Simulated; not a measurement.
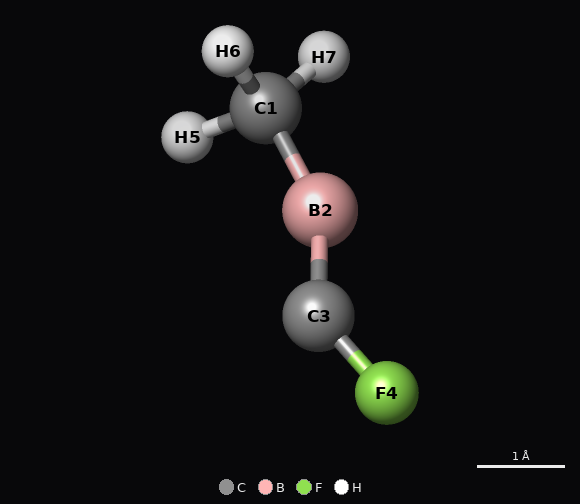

Orthographic view with a scale bar. The species has charge +1 and is a spin singlet. The computed structure is the end point of a PBE-D4/def2-SVP optimisation. No frequency run is at hand to confirm it as a minimum.

Write Cartesian coordinates in Å in the frame of the picture: x to the right, y up, z towards the viewer, origin at the mean of the atomic positions.

```xyz
7
C2H3BF
C   -0.28   0.85  -0.52
B    0.35  -0.33   0.12
C    0.33  -1.55   1.01
F    1.12  -2.43   1.38
H   -1.18   0.51  -1.09
H   -0.72   1.51   0.28
H    0.39   1.44  -1.17
```

Cost: the run behind this (7 atoms in its input) needed 7.5 s (wall time) on 2 threads of Arm Neoverse V2. The host was shared, and the program was a development build.
